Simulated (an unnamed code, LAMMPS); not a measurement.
# S in place of O at several sites of amorphous SiO1.8 (101 atoms), part 2 of 3

Aim: make S in place of O at several sites of amorphous SiO1.8 (101 atoms), relax each, and compare their energies.

unnamed code; Kohn-Sham DFT, PBE, PAW (set soft_2), plane waves.

The cell: 36 Si and 65 O. The quench rate of 20 K/ps is orders of magnitude faster than experiment. The starting topology of bonds comes from the classical model. The Brillouin zone is sampled at Γ only, in a cell whose shortest periodic width is 12 Å.

So far. Step 2 (Single point at the start): The r.m.s. force at the start is 1.6 eV/Å. Step 3 (Relaxation): The relaxation converged after 52 steps, 36.6 eV below its start, with a largest force component of 0.044 eV/Å.

## 4. Single point at the relaxed geometry

One more single point at the end of the walk gives the fuller output and checks the residual forces.

input.yaml reads:

```yaml
crystal:
  lattice:
    - [11.5928, 0.0, 0.0]
    - [0.0, 11.5928, 0.0]
    - [0.0, 0.0, 11.5928]
  atoms:
    - { symbol: Si, position: [0.96338, 0.2297, 0.46122] }
    - { symbol: Si, position: [0.70651, 0.36898, 0.16932] }
    - { symbol: Si, position: [0.42185, 0.61916, 0.14824] }
    - { symbol: Si, position: [0.21014, 0.77069, 0.20663] }
    - { symbol: Si, position: [0.33812, 0.17751, 0.00746] }
    - { symbol: Si, position: [0.41322, 0.1587, 0.26979] }
    [... 89 atom lines left out ...]
    - { symbol: O, position: [0.32197, 0.21512, 0.52267] }
    - { symbol: O, position: [0.76441, 0.07819, 0.7273] }
    - { symbol: O, position: [0.25095, 0.84893, 0.3149] }
    - { symbol: O, position: [0.07085, 0.02819, 0.01027] }
    - { symbol: O, position: [0.84395, 0.53995, 0.34753] }
    - { symbol: O, position: [0.52758, 0.32064, 0.59559] }
kpoints:
  mp_grid: { grid: [1, 1, 1] }
hamiltonian:
  xc: pbe
scf:
  occupations: { method: fermi_dirac, width: 0.025 }
output:
  forces: true
  stress: true
  populations: intrinsic
  dos:
    method: { smearing: { sigma: 0.15 } }
    de: 0.1
    projected: { site_lists: { O: [O], Si: [Si] } }
  eigenvalues: true
  write_density: true
  write_potential: true
  volumetric_format: npy
  elf: true
```

On the command line:

```bash
dft run input.yaml --threads 4 --pin off --max-ram 8192MiB --backend cpu --events-out ev --progress --plain --runs-dir out
```

Numbers of over 12 decimals in the logs are rounded to 6 here.

The log of the run:

```text
[...]
Crystal: 101 atoms, lattice volume = 1557.991 Å³
Basis set: ecut = 420 eV, 30551 PW (Γ), exchange–correlation on 160×160×160 points (8 copies of the dense FFT grid, shifted against one another)
Bands: 368, of which v1, the nominal top of the filled ones, is band 267 counted from 1 (266 counted from 0)
Symmetry: 1 space group operations
[...]
k-points: 1
[...]
SCF iter   1: F=—  HF=-59859.442719 eV  |F-HF|=—  |Δ(HF+E_count)|=         —  Δρ=3.56e-3  dr2=3.35e-1  ethr=1.77e-3  ⟨swp⟩=6.0  Hψ=1766  notcnv=0  defer=53
[...]
SCF iter  10: F=-59859.369182 eV  HF=-59859.369182 eV  |F-HF|=1.94e-8  |Δ(HF+E_count)|=   1.75e-8  Δρ=1.49e-6  dr2=3.09e-8  ethr=1.87e-11  ⟨swp⟩=19.0  Hψ=3194  notcnv=0
SCF 1 converged in 10 iterations: F = -59859.369182 eV  dr2 = 3.09e-8
[...]
WARN: The input density's exchange-correlation potential varies sharply where the density is thin. Do not read a vacuum level from v_tot or v_xc, or from such a field of the output density. On a cell that repeats whose density bears no net charge and no dipole along the vacuum's axis use v_es (v_loc + v_h of the components); [...]
SCF converged after 10 iterations
Free energy (F): -59859.369182 eV
[...]
Internal energy: -59859.369182 eV  (E = F + TS)
E sigma→0 (E₀):  -59859.369182 eV
Fermi energy:    4.202835 eV
[...]
--- Forces (eV/Å), atoms counted from 1 ---
  atom   1  Si     0.01014247    -0.00184271    -0.00039042
  atom   2  Si    -0.00308035    -0.00394367     0.01022801
  atom   3  Si     0.00599663    -0.00336973    -0.01743440
  atom   4  Si    -0.00407261     0.00052226    -0.00278086
  atom   5  Si    -0.00991788    -0.01873468     0.00004377
  atom   6  Si    -0.00534677    -0.01218413     0.01052368
  atom   7  Si    -0.04439828     0.00068230     0.00337536
  atom   8  Si     0.00521288    -0.00067776    -0.00611958
  atom   9  Si     0.01314535    -0.00269998    -0.02088808
  atom  10  Si     0.01764308    -0.01815183    -0.00503834
  atom  11  Si    -0.01287069     0.00359670     0.00582008
  atom  12  Si    -0.01659107    -0.00263268     0.02262027
  atom  13  Si    -0.01576036    -0.00083243     0.00932234
  atom  14  Si    -0.00356751    -0.03003369    -0.00623938
[...]
atom 100  O     -0.00642151    -0.00117430    -0.01146158
  atom 101  O      0.00328006     0.00445395     0.00588734
  max |Σ_I F_I| component: 6.57e-5 eV/Å
--- Stress (GPa, compression-positive) ---
       -2.097173      -1.736576       0.188096
       -1.736577      -1.837191      -0.221776
        0.188095      -0.221777      -0.855495
  P = ⅓ Tr σ = -1.5966 GPa (-15.966 kbar)
--- Band table (eV) ---
[...]
--- intrinsic populations: 101 sites ---
  site symbol       q [e]
     0     Si      2.2160
     1     Si      2.2381
     2     Si      2.2474
[...]
100      O      6.8844
  spilling = 0.000000 (of n_electrons = 534.000000)
```

It took 24 s on 4 threads of Arm Neoverse V2, shared host; peak memory 1.8 GiB; 93 s of CPU time.

The program notes that the exchange-correlation potential is rough where the density is thin.

Read from the output:

| Quantity | Value |
| --- | --- |
| free energy | -59859.3692 eV |
| free energy per atom | -592.6670 eV/atom |
| SCF cycles | 10 |
| pressure | -1.597 GPa |
| r.m.s. force component | 0.01209 eV/Å |
| longest force | 0.05842 eV/Å |
| Fermi energy | 4.203 eV |
| gap (highest filled to lowest empty level) | 1.895 eV |

Intrinsic-atomic-orbital charges by element and coordination:

```tsv
element	coordination	atoms	mean charge (e)	spread	least	most
O	all	65	-0.872	0.0227	-0.899	-0.787
O	2	64	-0.873	0.0202	-0.899	-0.787
O	3	1	-0.787	0	-0.787	-0.787
Si	all	36	1.57	0.278	0.811	1.79
Si	2	3	0.868	0.0411	0.811	0.907
Si	3	3	1.46	0.212	1.29	1.76
Si	4	28	1.65	0.181	1.26	1.79
Si	5	2	1.69	0.0057	1.69	1.70
```

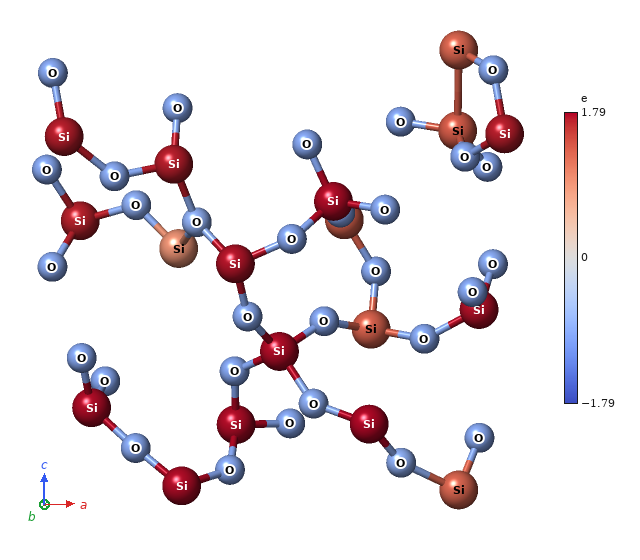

Atoms coloured by intrinsic-atomic-orbital charge. Drawn is a slice 5 Å thick, seen along the normal of the ac plane.

States in the cell by windows of 1 eV, zero at the Fermi level; the larger projections on atomic orbitals stand beside the total:

```tsv
from (eV)	to (eV)	total	O p	Si p	Si s
-18	-13	0.0	0.0	0.0	0.0
-13	-12	3.1	2.0	0.1	0.9
-12	-11	16.8	10.8	0.8	4.5
-11	-10	19.5	13.0	1.6	4.0
-10	-9	23.6	16.6	3.0	2.9
-9	-8	39.1	29.6	7.6	1.0
-8	-7	30.7	23.2	6.2	0.4
-7	-6	38.6	30.3	5.3	0.5
-6	-5	69.1	61.0	4.7	0.4
-5	-4	78.7	72.8	3.0	0.4
-4	-3	59.6	56.1	1.6	0.6
-3	-2	18.3	14.4	1.7	1.6
-2	-1	5.3	2.6	1.1	1.3
-1	0	1.5	0.4	0.5	0.6
0	1	1.2	0.2	0.2	0.6
1	2	5.7	0.8	4.0	0.4
2	3	10.7	1.3	4.8	2.3
3	4	16.8	1.8	7.8	3.1
4	5	26.7	2.9	12.3	4.4
```

Between -24 and -18 eV lie 130 more states.

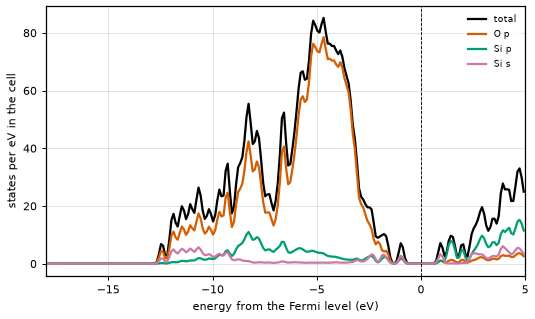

Total and projected density of states, with the broadening of the input.

The levels nearest the highest filled one (over half full), pooled over k-points and spins:

```tsv
level less the highest filled one (eV)	occupation
-1.43	2
-1.34	2
-1.09	2
-0.885	2
-0.696	2
0	2
1.90	0
2.31	0
2.50	0
2.93	0
3.36	0
3.53	0
```

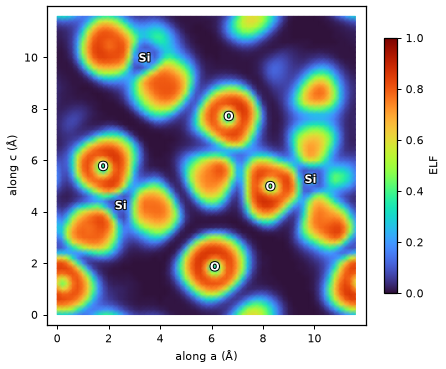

ELF in the ac plane at fractional y = 0.372, with atoms of Si and O within 0.2 Å of it. It is the smooth field of the valence electrons, not physical close to the nuclei. The map starts off the cell's origin, so that atoms lie inside it.

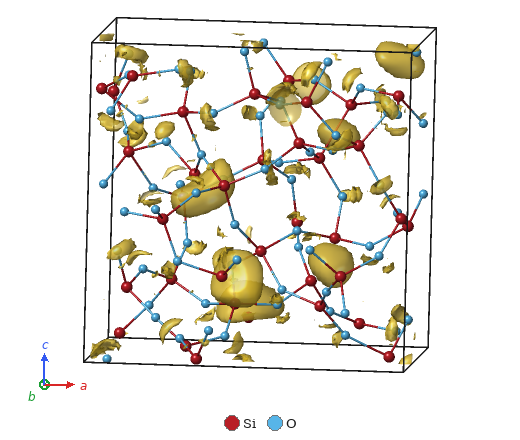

Surface of ELF = 0.85. Bonds to atoms that aren't drawn are left out.

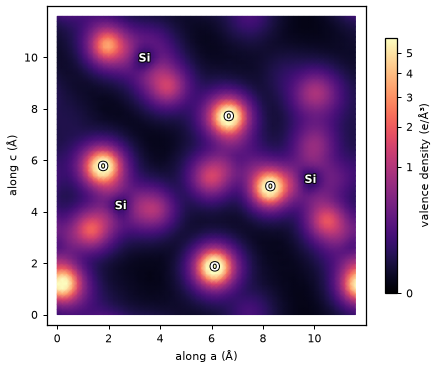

Valence density in the ac plane at fractional y = 0.372, with atoms of Si and O within 0.2 Å of it. It is the smooth field of the valence electrons, not physical close to the nuclei. The map starts off the cell's origin, so that atoms lie inside it. The colour scale is stretched toward low values.

Between filled and empty levels lie 1.90 eV (at Γ alone); a semilocal functional tends to put such gaps too low. In a disordered cell it changes from sample to sample, and tail or defect levels can set it. Mean intrinsic-atomic-orbital charges: O -0.87, Si +1.57 e. The largest share in the top eV of filled states is O p (42 % of the projected weight), and in the lowest eV of empty states Si p (67 % of the projected weight).

## 5. S on a site of O, site O46

The site has 2 bonded neighbours (Si2) at 1.64 Å on average, by cutoffs that count no bonds between two metal atoms or like ions. The change is made in the relaxed cell and the atoms are relaxed again.

input.yaml reads:

```yaml
crystal:
  lattice:
    - [11.5928, 0.0, 0.0]
    - [0.0, 11.5928, 0.0]
    - [0.0, 0.0, 11.5928]
  atoms:
    [... atom lines 1 to 42 left out ...]
    - { symbol: O, position: [0.21241, 0.00063, 0.48429] }
    - { symbol: O, position: [0.58335, 0.41279, 0.21288] }
    - { symbol: O, position: [0.94123, 0.36906, 0.46812] }
    - { symbol: S, position: [0.10143, 0.21977, 0.88405] }
    - { symbol: O, position: [0.59844, 0.85108, 0.3127] }
    - { symbol: O, position: [0.96948, 0.55004, 0.12077] }
    - { symbol: O, position: [0.54012, 0.71549, 0.58549] }
    [... atom lines 50 to 101 left out ...]
kpoints:
  mp_grid: { grid: [1, 1, 1] }
hamiltonian:
  xc: pbe
scf:
  occupations: { method: fermi_dirac, width: 0.025 }
output:
  forces: true
  eigenvalues: true
relax:
  f_tol: 0.05
  max_steps: 90
```

The log of the run:

```text
[...]
Crystal: 101 atoms, lattice volume = 1557.991 Å³
Basis set: ecut = 420 eV, 30551 PW (Γ), exchange–correlation on 160×160×160 points (8 copies of the dense FFT grid, shifted against one another)
Bands: 368, of which v1, the nominal top of the filled ones, is band 267 counted from 1 (266 counted from 0)
Symmetry: 1 space group operations
[...]
k-points: 1
[...]
SCF iter   1: F=—  HF=-60183.365700 eV  |F-HF|=—  |Δ(HF+E_count)|=         —  Δρ=4.25e-3  dr2=4.91e-1  ethr=1.77e-3  ⟨swp⟩=6.0  Hψ=1769  notcnv=0  defer=55
[...]
SCF iter   6: F=-60183.231210 eV  HF=-60183.231229 eV  |F-HF|=1.89e-5  |Δ(HF+E_count)|=   1.51e-5  Δρ=6.30e-5  dr2=6.22e-5  ethr=1.17e-8  ⟨swp⟩=14.0  Hψ=2487  notcnv=0
SCF 1 converged in 6 iterations: F = -60183.231210 eV  dr2 = 6.22e-5
[...]
relax step   1: F+E_penalty+E_count = -60183.23121017 eV  Δ(F+E_penalty+E_count) = +0.000e0 eV  max|allowed force component| = 2.570e1 eV/Å  Δτ_max = 0.0000 Å  (6 SCF iters, dr2 threshold 6.25e-5 eV, accepted)
[...]
relax step   2: F+E_penalty+E_count = -60189.31874071 eV  Δ(F+E_penalty+E_count) = -6.088e0 eV  max|allowed force component| = 5.775e0 eV/Å  Δτ_max = 0.1947 Å  (6 SCF iters, dr2 threshold 1.00e-4 eV, accepted)
[...]
relax step   3: F+E_penalty+E_count = -60190.66317231 eV  Δ(F+E_penalty+E_count) = -1.344e0 eV  max|allowed force component| = 9.679e-1 eV/Å  Δτ_max = 0.1998 Å  (5 SCF iters, dr2 threshold 1.00e-4 eV, accepted)
relax step   4: F+E_penalty+E_count = -60191.14944380 eV  Δ(F+E_penalty+E_count) = -4.863e-1 eV  max|allowed force component| = 9.244e-1 eV/Å  Δτ_max = 0.2000 Å  (7 SCF iters, dr2 threshold 5.86e-5 eV, accepted)
relax step   5: F+E_penalty+E_count = -60191.31116962 eV  Δ(F+E_penalty+E_count) = -1.617e-1 eV  max|allowed force component| = 5.201e-1 eV/Å  Δτ_max = 0.0769 Å  (5 SCF iters, dr2 threshold 5.34e-5 eV, accepted)
relax step   6: F+E_penalty+E_count = -60191.39427335 eV  Δ(F+E_penalty+E_count) = -8.310e-2 eV  max|allowed force component| = 3.174e-1 eV/Å  Δτ_max = 0.0620 Å  (5 SCF iters, dr2 threshold 8.56e-5 eV, accepted)
relax step   7: F+E_penalty+E_count = -60191.45994678 eV  Δ(F+E_penalty+E_count) = -6.567e-2 eV  max|allowed force component| = 1.961e-1 eV/Å  Δτ_max = 0.0781 Å  (6 SCF iters, dr2 threshold 3.19e-5 eV, accepted)
relax step   8: F+E_penalty+E_count = -60191.49964794 eV  Δ(F+E_penalty+E_count) = -3.970e-2 eV  max|allowed force component| = 1.643e-1 eV/Å  Δτ_max = 0.0585 Å  (6 SCF iters, dr2 threshold 1.43e-5 eV, accepted)
relax step   9: F+E_penalty+E_count = -60191.54693015 eV  Δ(F+E_penalty+E_count) = -4.728e-2 eV  max|allowed force component| = 2.812e-1 eV/Å  Δτ_max = 0.0860 Å  (7 SCF iters, dr2 threshold 1.03e-5 eV, accepted)
relax step  10: F+E_penalty+E_count = -60191.64184825 eV  Δ(F+E_penalty+E_count) = -9.492e-2 eV  max|allowed force component| = 3.411e-1 eV/Å  Δτ_max = 0.1943 Å  (6 SCF iters, dr2 threshold 5.55e-5 eV, accepted)
relax step  11: F+E_penalty+E_count = -60191.74302169 eV  Δ(F+E_penalty+E_count) = -1.012e-1 eV  max|allowed force component| = 7.880e-1 eV/Å  Δτ_max = 0.2000 Å  (6 SCF iters, dr2 threshold 1.00e-4 eV, accepted)
relax step  12: F+E_penalty+E_count = -60191.80023700 eV  Δ(F+E_penalty+E_count) = -5.722e-2 eV  max|allowed force component| = 8.113e-1 eV/Å  Δτ_max = 0.1624 Å  (6 SCF iters, dr2 threshold 1.00e-4 eV, accepted)
relax step  13: F+E_penalty+E_count = -60191.89735815 eV  Δ(F+E_penalty+E_count) = -9.712e-2 eV  max|allowed force component| = 8.246e-1 eV/Å  Δτ_max = 0.1951 Å  (6 SCF iters, dr2 threshold 1.00e-4 eV, accepted)
relax step  14: F+E_penalty+E_count = -60192.05759422 eV  Δ(F+E_penalty+E_count) = -1.602e-1 eV  max|allowed force component| = 4.447e-1 eV/Å  Δτ_max = 0.0871 Å  (5 SCF iters, dr2 threshold 1.00e-4 eV, accepted)
relax step  15: F+E_penalty+E_count = -60192.14961414 eV  Δ(F+E_penalty+E_count) = -9.202e-2 eV  max|allowed force component| = 5.563e-1 eV/Å  Δτ_max = 0.2000 Å  (7 SCF iters, dr2 threshold 5.75e-5 eV, accepted)
relax step  16: F+E_penalty+E_count = -60192.23845658 eV  Δ(F+E_penalty+E_count) = -8.884e-2 eV  max|allowed force component| = 2.255e-1 eV/Å  Δτ_max = 0.0616 Å  (5 SCF iters, dr2 threshold 9.00e-5 eV, accepted)
relax step  17: F+E_penalty+E_count = -60192.29051226 eV  Δ(F+E_penalty+E_count) = -5.206e-2 eV  max|allowed force component| = 2.141e-1 eV/Å  Δτ_max = 0.1469 Å  (7 SCF iters, dr2 threshold 8.35e-6 eV, accepted)
relax step  18: F+E_penalty+E_count = -60192.23223403 eV  Δ(F+E_penalty+E_count) = +5.828e-2 eV  max|allowed force component| = 8.350e-1 eV/Å  Δτ_max = 0.2000 Å  (8 SCF iters, dr2 threshold 7.53e-6 eV, rejected (line search))
relax step  19: F+E_penalty+E_count = -60192.35382758 eV  Δ(F+E_penalty+E_count) = -6.332e-2 eV  max|allowed force component| = 1.112e-1 eV/Å  Δτ_max = 0.0988 Å  (10 SCF iters, accepted)
relax step  20: F+E_penalty+E_count = -60192.37601326 eV  Δ(F+E_penalty+E_count) = -2.219e-2 eV  max|allowed force component| = 9.424e-2 eV/Å  Δτ_max = 0.0974 Å  (7 SCF iters, dr2 threshold 3.34e-6 eV, accepted)
relax step  21: F+E_penalty+E_count = -60192.38586911 eV  Δ(F+E_penalty+E_count) = -9.856e-3 eV  max|allowed force component| = 1.004e-1 eV/Å  Δτ_max = 0.0303 Å  (8 SCF iters, accepted)
relax step  22: F+E_penalty+E_count = -60192.39396017 eV  Δ(F+E_penalty+E_count) = -8.091e-3 eV  max|allowed force component| = 1.034e-1 eV/Å  Δτ_max = 0.0306 Å  (6 SCF iters, dr2 threshold 7.24e-6 eV, accepted)
relax step  23: F+E_penalty+E_count = -60192.39770288 eV  Δ(F+E_penalty+E_count) = -3.743e-3 eV  max|allowed force component| = 4.899e-2 eV/Å  Δτ_max = 0.0264 Å  (5 SCF iters, dr2 threshold 1.07e-5 eV, accepted)
[...]
relax step  24: F+E_penalty+E_count = -60192.39770343 eV  Δ(F+E_penalty+E_count) = -5.516e-7 eV  max|allowed force component| = 4.901e-2 eV/Å  Δτ_max = 0.0000 Å  (4 SCF iters, accepted)
SCF converged after 4 iterations
Free energy (F): -60192.397703 eV
[...]
Internal energy: -60192.397703 eV  (E = F + TS)
E sigma→0 (E₀):  -60192.397703 eV
Fermi energy:    4.407487 eV
[...]
--- Forces (eV/Å), atoms counted from 1 ---
  atom   1  Si     0.00203338     0.01661643     0.00370903
  atom   2  Si     0.00923251     0.00396048    -0.00277775
  atom   3  Si     0.00108918    -0.00199379    -0.00800924
  atom   4  Si     0.00488046     0.01801573    -0.00112066
  atom   5  Si    -0.01975101     0.02196905    -0.01274209
  atom   6  Si     0.00633548     0.01153262     0.00072697
  atom   7  Si    -0.00760930    -0.00984795     0.02132986
  atom   8  Si     0.00514642     0.00734991    -0.00220421
  atom   9  Si     0.00879110     0.02604745    -0.01145511
  atom  10  Si     0.00889786     0.01045311    -0.01213067
  atom  11  Si    -0.00591114     0.00674341    -0.01228091
  atom  12  Si     0.02057875     0.01249385     0.00950484
  atom  13  Si     0.00425750     0.00059756     0.00155921
  atom  14  Si     0.00404134     0.00382844    -0.00213034
[...]
atom 100  O      0.02323090    -0.01207129     0.00804995
  atom 101  O     -0.00425204     0.02197750    -0.01078820
  max |Σ_I F_I| component: 5.07e-5 eV/Å
--- Band table (eV) ---
[...]
--- Relaxed structure (24 steps of the walk, 23 accepted, 0 SCFs on fresh bases) ---
  F+E_penalty+E_count = -60192.39770343 eV   max|allowed force component| = 4.901e-2 eV/Å
  atoms:
    - { symbol: Si, position: [0.959823, 0.229288, 0.460979] }
    - { symbol: Si, position: [0.711882, 0.388166, 0.172615] }
    - { symbol: Si, position: [0.422320, 0.631686, 0.148830] }
    - { symbol: Si, position: [0.201402, 0.759374, 0.212740] }
[...]
- { symbol: O, position: [0.516350, 0.328671, 0.585277] }
```

Run time: 6.4 min. Hardware: 4 threads; peak memory 1.9 GiB.

The relaxation converged after 24 steps, 9.17 eV below its start, with a largest force component of 0.049 eV/Å.

Local excerpt of 13 atoms (numbers count through the whole input) about the S atom, after relaxation; x, y, z are measured from there.

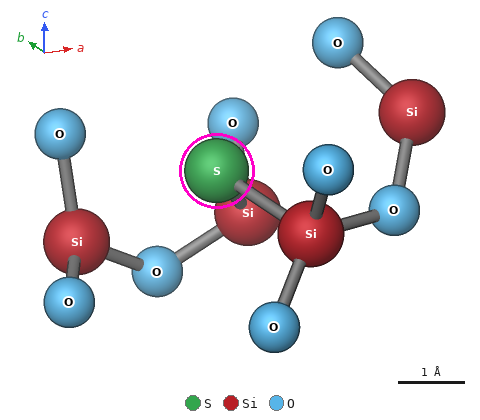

The atoms of the table, within 3.2 Å (arrows a, b, c point along x, y, z); some may hide others; the central atom is ringed.

```tsv
atom	x	y	z	distance (Å)	bonds
S46	0.00	0.00	0.00	0.00	2
Si21	0.67	-1.90	-0.51	2.07	4
Si36	1.24	1.35	-1.22	2.20	4
O78	-1.75	1.83	0.23	2.54	2
Si8	-1.56	1.52	-1.42	2.60	4
O62	2.30	-1.47	-0.45	2.76	2
O38	-0.05	1.77	-2.14	2.78	2
O83	2.39	0.79	1.52	2.94	2
O99	0.46	-2.82	0.82	2.98	2
O65	-2.34	0.19	-1.89	3.01	2
O53	1.58	2.60	-0.22	3.05	2
O71	-0.26	-2.61	-1.67	3.11	2
Si5	3.03	-0.51	0.73	3.16	4
```

The column of bonds counts only the pairs O-Si within 2.02 Å, Si-Si within 2.51 Å, Si-S within 2.43 Å; other neighbours, such as metal atoms beside each other in a compound, aren't counted, and periodic images can show an atom twice.

The largest move is 1.16 Å, by Si36.

## 6. S on a site of O, site O69

The site has 3 bonded neighbours (Si3) at 1.85 Å on average. 

Input and log are left out; they have the form of those shown for this kind of step.

Elapsed: 5.3 min, on 4 threads of Arm Neoverse V2, shared host; peak memory 1.9 GiB; 21 min of CPU time.

The relaxation converged after 19 steps, 6.12 eV below its start, with a largest force component of 0.044 eV/Å.

## 7. S on a site of O, site O48

The site has 2 bonded neighbours (Si2) at 1.63 Å on average. 

Input and log are left out; they have the form of those shown for this kind of step.

It took 5.6 min on 4 threads of Arm Neoverse V2, shared host; peak memory 1.9 GiB.

The relaxation converged after 21 steps, 8.48 eV below its start, with a largest force component of 0.036 eV/Å.

Local excerpt of 13 atoms (numbers count through the whole input) about the S atom, after relaxation; x, y, z are measured from there.

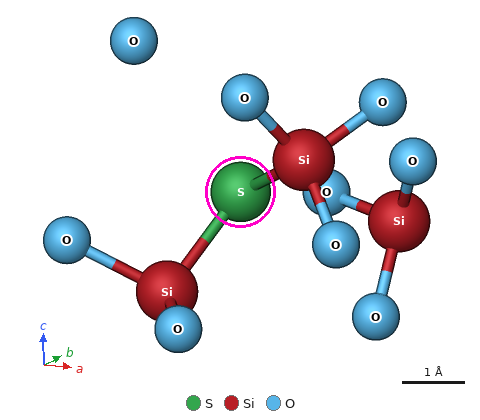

The atoms of the table, within 3.5 Å (arrows a, b, c point along x, y, z); some may hide others; the central atom is ringed.

```tsv
atom	x	y	z	distance (Å)	bonds
S48	0.00	0.00	0.00	0.00	2
Si11	1.71	-0.85	0.93	2.12	4
Si34	-0.52	-1.56	-1.37	2.14	4
O42	1.93	2.27	0.19	2.99	2
O58	-2.00	-2.22	-0.51	3.03	2
O39	1.18	-1.81	2.15	3.05	2
O66	2.65	-1.48	-0.24	3.05	2
O40	2.55	0.30	1.72	3.09	2
O100	-1.34	-1.04	2.64	3.14	2
O78	0.44	-2.85	-1.59	3.29	2
Si19	1.22	2.99	-1.07	3.40	4
O84	-0.34	3.34	-0.84	3.46	2
O59	1.25	2.12	-2.47	3.48	2
```

The column of bonds counts only the pairs O-Si within 2.12 Å, Si-Si within 2.51 Å, Si-S within 2.52 Å; other neighbours, such as metal atoms beside each other in a compound, aren't counted, and periodic images can show an atom twice.

The largest move is 0.84 Å, by S48.

[end of part 2 of 3]

[Logs are printed without paths, hosts, clocks, repeated set-up lines and the standing remarks that a program may print on its own settings, such as how far it seeks lower states.]

[Hosts, paths, dates, database ids (printed as entryN), source tags and the programs' standing remarks are cut or masked in the printed files.]
